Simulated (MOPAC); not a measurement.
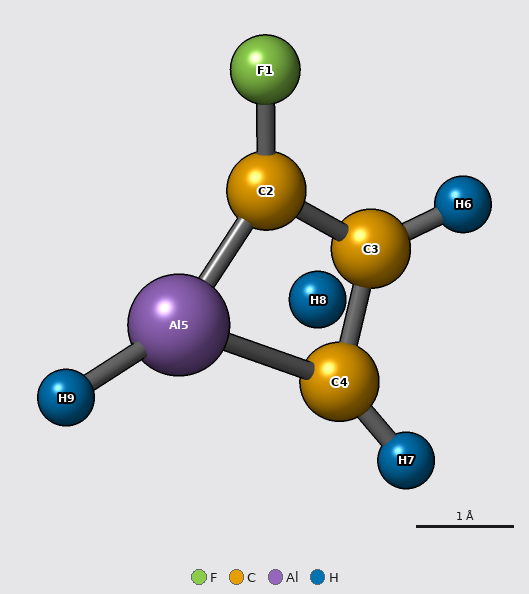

*The starting structure (ball-and-stick view, seen at a tilt; atoms are numbered from 1 in the order of the input). Sticks mark near contacts.*

# C3H4AlF: saddle-point search

C3H4AlF, computed with PM3, closed shell (MOPAC 23.2.5).

The geometry was optimised with PM3.

## Log
```
MOPAC v23.2.5
PM3 CALCULATION RESULTS

 *  PM3        - The PM3 Hamiltonian to be used
 *  TS         - USE EF ROUTINE FOR TS SEARCH
 *  THREADS=1  - MULTI-THREADING NOT USED
 *  CYCLES=    - DO A MAXIMUM OF 150 STEPS
 *  GNORM      - EXIT WHEN GRADIENT NORM DROPS BELOW 0.100
 *  AUX        - OUTPUT AUXILIARY INFORMATION
PM3 CYCLES=150 GNORM=0.1 TS AUX(PRECISION=6) T=10M THREADS=1
 C3H4AlF ts

   ATOM   CHEMICAL          X               Y               Z
  NUMBER   SYMBOL      (ANGSTROMS)     (ANGSTROMS)     (ANGSTROMS)

     1       F          1.79694800  *   1.39785400  *   1.33672700  *
     2       C          0.82226600  *   0.79773000  *   0.70980600  *
     3       C          1.03414100  *  -0.23999400  *  -0.31477800  *
     4       C         -0.27497000  *  -0.70481600  *  -0.59884400  *
     5      Al         -0.87120500  *   0.72121200  *   0.85412200  *
     6       H          1.97907600  *  -0.71954800  *  -0.57747700  *
     7       H         -0.52976900  *  -1.66429300  *  -1.03792400  *
     8       H          0.42900700  *   0.17974600  *  -1.49644300  *
     9       H         -2.22503300  *   1.13154800  *   1.47977500  *

          CARTESIAN COORDINATES

    NO.       ATOM           X           Y           Z

     1         F          1.7969      1.3979      1.3367
     2         C          0.8223      0.7977      0.7098
     3         C          1.0341     -0.2400     -0.3148
     4         C         -0.2750     -0.7048     -0.5988
     5        Al         -0.8712      0.7212      0.8541
     6         H          1.9791     -0.7195     -0.5775
     7         H         -0.5298     -1.6643     -1.0379
     8         H          0.4290      0.1797     -1.4964
     9         H         -2.2250      1.1315      1.4798

           Empirical Formula: C3 H4 F Al  =     9 atoms

      MOLECULAR POINT GROUP   :   C1

      RHF CALCULATION, NO. OF DOUBLY OCCUPIED LEVELS = 13

          Transition state refinement using EF

          HESSIAN CALCULATED NUMERICALLY

 CYCLE:     1 TIME:   0.062 TIME LEFT: 10.00M  GRAD.:    41.189 HEAT:  100.3346
 CYCLE:     2 TIME:   0.016 TIME LEFT: 10.00M  GRAD.:    14.527 HEAT:  100.7126
 CYCLE:     3 TIME:   0.000 TIME LEFT: 10.00M  GRAD.:     7.066 HEAT:  100.3540
 CYCLE:     4 TIME:   0.008 TIME LEFT: 10.00M  GRAD.:     4.935 HEAT:  99.92978
 CYCLE:     5 TIME:   0.008 TIME LEFT: 10.00M  GRAD.:     6.181 HEAT:  99.70799
 CYCLE:     6 TIME:   0.000 TIME LEFT: 10.00M  GRAD.:     0.992 HEAT:  99.70077
 CYCLE:     7 TIME:   0.008 TIME LEFT: 10.00M  GRAD.:     0.420 HEAT:  99.70028
 CYCLE:     8 TIME:   0.000 TIME LEFT: 10.00M  GRAD.:     0.294 HEAT:  99.70026
 CYCLE:     9 TIME:   0.000 TIME LEFT: 10.00M  GRAD.:     0.040 HEAT:  99.70019

     GRADIENT =  0.04016 IS LESS THAN CUTOFF =  0.10000

 -------------------------------------------------------------------------------
 PM3 CYCLES=150 GNORM=0.1 TS AUX(PRECISION=6) T=10M THREADS=1
 C3H4AlF ts

     GEOMETRY OPTIMISED USING EIGENVECTOR FOLLOWING (TS).
     SCF FIELD WAS ACHIEVED

                              PM3 CALCULATION

          FINAL HEAT OF FORMATION =         99.70019 KCAL/MOL =     417.14560 KJ/MOL

          COSMO AREA              =        122.01 SQUARE ANGSTROMS
          COSMO VOLUME            =        112.96 CUBIC ANGSTROMS

          GRADIENT NORM           =          0.04016          =       0.01339 PER ATOM
          IONIZATION POTENTIAL    =          8.482215 EV
          HOMO LUMO ENERGIES (EV) =         -8.482 -2.220
          NO. OF FILLED LEVELS    =         13
          MOLECULAR WEIGHT        =         86.0445         POINT GROUP:  C1

          MOLECULAR DIMENSIONS (Angstroms)

            Atom       Atom       Distance
            H     9    H     6     5.07454
            H     7    F     1     4.53098
            H     8    H     6     1.43012

          SCF CALCULATIONS        =         38

          WALL-CLOCK TIME         =      0.117 SECONDS
          COMPUTATION TIME        =      0.103 SECONDS

   ATOM   CHEMICAL          X               Y               Z
  NUMBER   SYMBOL      (ANGSTROMS)     (ANGSTROMS)     (ANGSTROMS)

     1       F          1.76760244  *   1.43401716  *   1.29004578  *
     2       C          0.80234437  *   0.76184130  *   0.73636790  *
     3       C          1.01766481  *  -0.27156588  *  -0.31681972  *
     4       C         -0.26471334  *  -0.75859854  *  -0.65144975  *
     5      Al         -0.87376222  *   0.73341856  *   0.91454465  *
     6       H          1.98546106  *  -0.75543630  *  -0.50591693  *
     7       H         -0.42069865  *  -1.66439772  *  -1.23432780  *
     8       H          0.49576288  *   0.23891695  *  -1.44280700  *
     9       H         -2.17636521  *   1.30674855  *   1.53798202  *

                             CARTESIAN COORDINATES

   1    F        1.767602438     1.434017165     1.290045779
   2    C        0.802344372     0.761841298     0.736367898
   3    C        1.017664808    -0.271565883    -0.316819724
   4    C       -0.264713343    -0.758598537    -0.651449746
   5   Al       -0.873762223     0.733418562     0.914544654
   6    H        1.985461063    -0.755436296    -0.505916929
   7    H       -0.420698651    -1.664397722    -1.234327799
   8    H        0.495762882     0.238916952    -1.442807003
   9    H       -2.176365206     1.306748547     1.537982023

           Empirical Formula: C3 H4 F Al  =     9 atoms

      MOLECULAR POINT GROUP   :   C1

                  EIGENVALUES
 -36.89790 -28.11485 -21.68643 -19.37897 -18.29141 -17.86157 -17.75566 -16.16100
 -14.66139 -11.88832 -11.17604 -10.78697  -8.48222  -2.21993  -1.11184  -0.73207
   0.17304   1.08432   1.76902   2.30462   2.93939   3.51857   4.33376   5.42366

              NET ATOMIC CHARGES AND DIPOLE CONTRIBUTIONS

  ATOM NO.   TYPE          CHARGE      No. of ELECS.   s-Pop       p-Pop
    1          F          -0.066860        7.0669     1.73610     5.33076
    2          C          -0.211596        4.2116     1.37287     2.83872
    3          C           0.007256        3.9927     1.22136     2.77139
    4          C          -0.054451        4.0545     1.39069     2.66376
    5         Al           0.132752        2.8672     0.33988     2.52737
    6          H           0.106481        0.8935     0.89352
    7          H           0.069246        0.9308     0.93075
    8          H           0.118090        0.8819     0.88191
    9          H          -0.100918        1.1009     1.10092
 DIPOLE           X         Y         Z       TOTAL
 POINT-CHG.     0.376    -2.016    -2.653     3.354
 HYBRID         2.240    -1.042    -1.700     2.999
 SUM            2.617    -3.058    -4.353     5.929

          ATOMIC ORBITAL ELECTRON POPULATIONS

     Atom    s        px        py        pz
    1  F   1.73610   1.68743   1.79681   1.84652
    2  C   1.37287   1.09136   0.85854   0.88883
    3  C   1.22136   0.99544   0.95900   0.81694
    4  C   1.39069   1.07391   0.86866   0.72119
    5 Al   0.33988   0.84165   0.75730   0.92841
    6  H   0.89352
    7  H   0.93075
    8  H   0.88191
    9  H   1.10092

 *                    *
 * JOB ENDED NORMALLY *
 *                    *

 TOTAL JOB TIME:             0.12 SECONDS

 == MOPAC DONE ==
```

## Trajectory as extended XYZ (Å, eV, eV/Å), 9 frames, from step=0 to step=8
```
9
Properties=species:S:1:pos:R:3:forces:R:3 step=0 energy=4.35092
F     1.7969    1.3979    1.3367   -0.1649   0.1317  -0.1229
C     0.8223    0.7977    0.7098    0.2259  -0.0530   0.0807
C     1.0341   -0.2400   -0.3148   -0.0530  -0.3461   0.9619
C    -0.2750   -0.7048   -0.5988    0.3873   0.3435  -0.8700
Al   -0.8712    0.7212    0.8541    0.1394   0.0657   0.1959
H     1.9791   -0.7195   -0.5775    0.1855  -0.0292   0.0356
H    -0.5298   -1.6643   -1.0379    0.1287   0.0705  -0.1040
H     0.4290    0.1797   -1.4964   -0.8718  -0.2581  -0.1836
H    -2.2250    1.1315    1.4808    0.0228   0.0750   0.0064
9
Properties=species:S:1:pos:R:3:forces:R:3 step=1 energy=4.36731
F     1.7928    1.3988    1.3336   -0.0267   0.1075  -0.0802
C     0.8176    0.7986    0.7187    0.0887  -0.1257  -0.0563
C     1.0279   -0.2455   -0.3306    0.0683  -0.0251   0.3581
C    -0.2738   -0.7203   -0.5963    0.0229   0.0136  -0.2580
Al   -0.8683    0.7289    0.8607   -0.0091   0.0402   0.1556
H     1.9862   -0.7204   -0.5714    0.0318  -0.0240   0.0495
H    -0.5168   -1.6676   -1.0614    0.0902  -0.0352  -0.1833
H     0.4459    0.1974   -1.4851   -0.2522  -0.0501  -0.0189
H    -2.2252    1.1437    1.4811   -0.0139   0.0988   0.0334
9
Properties=species:S:1:pos:R:3:forces:R:3 step=2 energy=4.35176
F     1.7883    1.4052    1.3261   -0.0161   0.0592  -0.0826
C     0.8160    0.7904    0.7223   -0.0197  -0.0723  -0.0221
C     1.0249   -0.2498   -0.3334   -0.0226  -0.0212   0.1100
C    -0.2727   -0.7365   -0.6045    0.0012  -0.0841  -0.1180
Al   -0.8687    0.7374    0.8760    0.0073  -0.0010   0.0967
H     1.9875   -0.7263   -0.5606   -0.0095  -0.0062   0.0376
H    -0.4939   -1.6735   -1.1090    0.0947   0.0363  -0.0946
H     0.4582    0.2094   -1.4743   -0.0497   0.0024   0.0441
H    -2.2283    1.1703    1.4860    0.0144   0.0869   0.0289
9
Properties=species:S:1:pos:R:3:forces:R:3 step=3 energy=4.33336
F     1.7821    1.4158    1.3112   -0.0499   0.0027  -0.0730
C     0.8110    0.7772    0.7284   -0.0211   0.0289   0.0501
C     1.0203   -0.2566   -0.3287   -0.0450  -0.0489  -0.0587
C    -0.2703   -0.7510   -0.6228    0.0006  -0.0857  -0.0175
Al   -0.8702    0.7411    0.8954   -0.0049  -0.0185   0.0462
H     1.9859   -0.7344   -0.5416   -0.0064  -0.0053   0.0241
H    -0.4594   -1.6754   -1.1660    0.0595   0.0487  -0.0359
H     0.4763    0.2241   -1.4587    0.0364   0.0220   0.0447
H    -2.2199    1.2200    1.4982    0.0309   0.0562   0.0200
9
Properties=species:S:1:pos:R:3:forces:R:3 step=4 energy=4.32375
F     1.7669    1.4342    1.2904   -0.0594  -0.0517  -0.0421
C     0.8021    0.7601    0.7351    0.0340   0.0976   0.0933
C     1.0168   -0.2701   -0.3182   -0.0423  -0.0774  -0.1357
C    -0.2651   -0.7629   -0.6535    0.0350  -0.0164   0.0499
Al   -0.8730    0.7363    0.9176   -0.0637   0.0062   0.0050
H     1.9854   -0.7547   -0.5053   -0.0171   0.0086   0.0012
H    -0.4169   -1.6698   -1.2392    0.0128   0.0479   0.0287
H     0.5011    0.2403   -1.4419    0.0452   0.0061   0.0216
H    -2.1814    1.3104    1.5404    0.0555  -0.0209  -0.0218
9
Properties=species:S:1:pos:R:3:forces:R:3 step=5 energy=4.32343
F     1.7677    1.4336    1.2906   -0.0033  -0.0013  -0.0043
C     0.8025    0.7627    0.7353   -0.0023   0.0131   0.0182
C     1.0177   -0.2711   -0.3170   -0.0022  -0.0182  -0.0192
C    -0.2651   -0.7580   -0.6513    0.0026   0.0002   0.0164
Al   -0.8738    0.7337    0.9135   -0.0042   0.0040   0.0061
H     1.9850   -0.7567   -0.5046   -0.0006   0.0027  -0.0010
H    -0.4215   -1.6647   -1.2319   -0.0006  -0.0068  -0.0093
H     0.4975    0.2380   -1.4431    0.0073   0.0057  -0.0039
H    -2.1766    1.3031    1.5410    0.0032   0.0006  -0.0032
9
Properties=species:S:1:pos:R:3:forces:R:3 step=6 energy=4.32341
F     1.7677    1.4339    1.2902   -0.0052  -0.0035  -0.0033
C     0.8024    0.7620    0.7361    0.0027   0.0074   0.0073
C     1.0177   -0.2715   -0.3168   -0.0055  -0.0052  -0.0061
C    -0.2649   -0.7584   -0.6514    0.0022  -0.0049   0.0015
Al   -0.8738    0.7337    0.9142   -0.0007   0.0002   0.0018
H     1.9852   -0.7559   -0.5056    0.0024  -0.0007  -0.0002
H    -0.4210   -1.6645   -1.2339    0.0006   0.0034   0.0015
H     0.4965    0.2384   -1.4429    0.0020   0.0025  -0.0015
H    -2.1768    1.3049    1.5389    0.0015   0.0007  -0.0010
9
Properties=species:S:1:pos:R:3:forces:R:3 step=7 energy=4.32341
F     1.7674    1.4339    1.2901    0.0042   0.0028   0.0017
C     0.8023    0.7618    0.7364   -0.0014  -0.0042  -0.0027
C     1.0177   -0.2715   -0.3170    0.0017   0.0014   0.0036
C    -0.2646   -0.7587   -0.6515   -0.0005   0.0040   0.0025
Al   -0.8737    0.7332    0.9148   -0.0044   0.0025  -0.0007
H     1.9857   -0.7551   -0.5062   -0.0010   0.0001  -0.0001
H    -0.4205   -1.6645   -1.2341   -0.0007  -0.0041  -0.0029
H     0.4953    0.2391   -1.4428   -0.0007  -0.0002  -0.0007
H    -2.1763    1.3083    1.5373    0.0028  -0.0022  -0.0008
9
Properties=species:S:1:pos:R:3:forces:R:3 step=8 energy=4.32341
F     1.7676    1.4340    1.2900   -0.0005  -0.0005  -0.0003
C     0.8023    0.7618    0.7364    0.0004   0.0004   0.0000
C     1.0177   -0.2716   -0.3168   -0.0001   0.0000   0.0005
C    -0.2647   -0.7586   -0.6514    0.0001  -0.0003  -0.0008
Al   -0.8738    0.7334    0.9145    0.0004   0.0001  -0.0003
H     1.9855   -0.7554   -0.5059    0.0000  -0.0001   0.0000
H    -0.4207   -1.6644   -1.2343    0.0000   0.0006   0.0005
H     0.4958    0.2389   -1.4428   -0.0002  -0.0003   0.0001
H    -2.1764    1.3067    1.5380   -0.0002   0.0001   0.0002
```

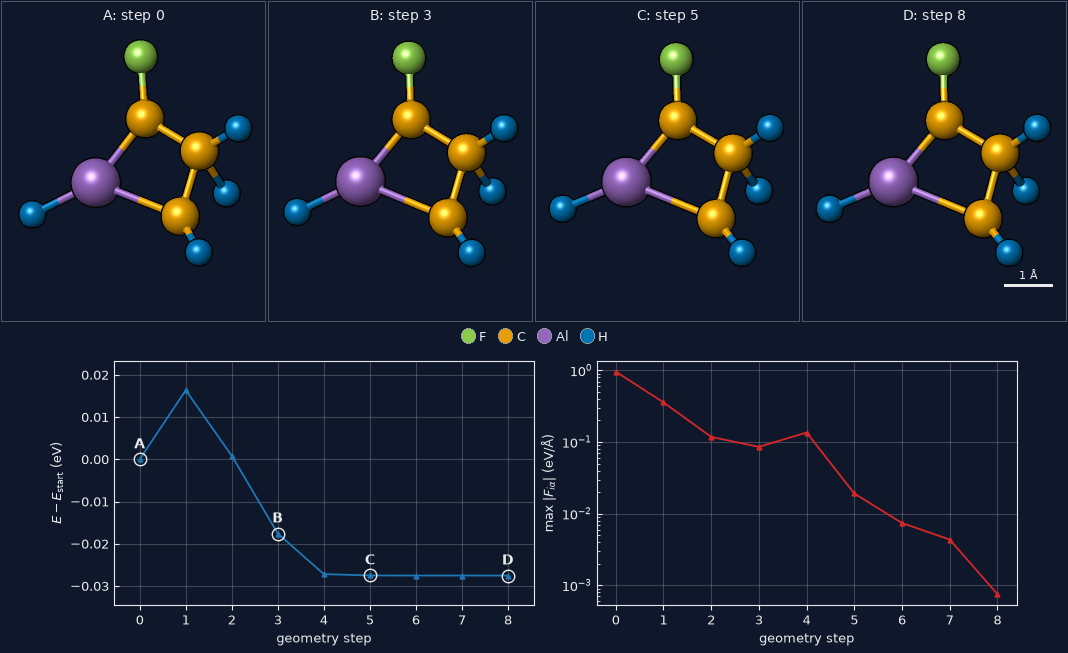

*Frames of the saddle-point search (ball-and-stick view, seen at a tilt) above the curves, on which the letters mark them (steps are counted from 0).*

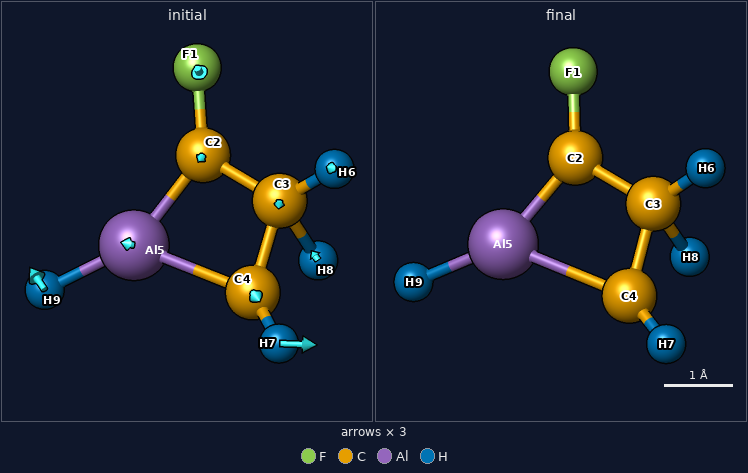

*Before (left) and after (right) the saddle-point search, at one scale (ball-and-stick view, seen at a tilt). The teal arrows give the displacements, magnified 3 times.*

The energy falls by 0.028 eV in 8 geometry steps. Largest force component: 0.96 eV/Å at the start, 0.00075 eV/Å at the end. The largest move after the best rigid fit is that of H7, 0.20 Å. Largest moves by element: H 0.20 Å, F 0.12 Å, C 0.09 Å, Al 0.08 Å. Distances before and after: C4–Al5 2.121 → 2.247 Å, C3–H8 1.392 → 1.342 Å, C2–C3 1.474 → 1.491 Å, C2–Al5 1.701 → 1.686 Å. Among the angles that change: Al5–C4–H7 143.6° → 152.5°, C4–Al5–H9 134.6° → 138.8°, H6–C3–H8 107.7° → 111.5°. (Atoms are counted from 1 in the order of the input.)

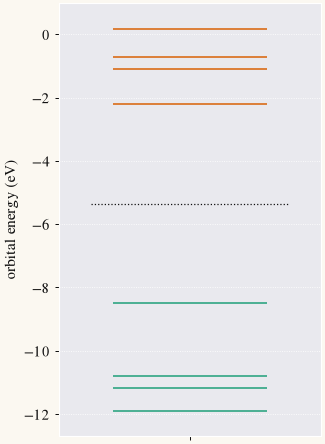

*Orbital energies near the frontier; the dotted line parts filled from empty levels, and levels within 0.02 eV of each other stand side by side.*

Highest filled −8.48 eV, lowest empty −2.22 eV, 6.26 eV apart.

The run was set up as follows.

## The input (input.mop)
```
PM3 CYCLES=150 GNORM=0.1 TS AUX(PRECISION=6) T=10M THREADS=1
C3H4AlF ts

F      1.796948 1     1.397854 1     1.336727 1
C      0.822266 1     0.797730 1     0.709806 1
C      1.034141 1    -0.239994 1    -0.314778 1
C     -0.274970 1    -0.704816 1    -0.598844 1
Al    -0.871205 1     0.721212 1     0.854122 1
H      1.979076 1    -0.719548 1    -0.577477 1
H     -0.529769 1    -1.664293 1    -1.037924 1
H      0.429007 1     0.179746 1    -1.496443 1
H     -2.225033 1     1.131548 1     1.479775 1
```

Launch command:
```bash
mopac input.mop
```

## Results in brief

| quantity | value |
| --- | --- |
| outcome | converged |
| heat of formation | 99.70 kcal/mol |
| basis functions | 24 |
| largest force | 0.001 eV/Å |
| HOMO | −8.48 eV |
| LUMO | −2.22 eV |
| dipole moment | 5.93 D |
| hardware | 1 thread of Arm Neoverse N1, 16 GiB of memory available, shared host |
| peak memory | 0.12 GiB |

MOPAC's energies along a path are heats of formation.
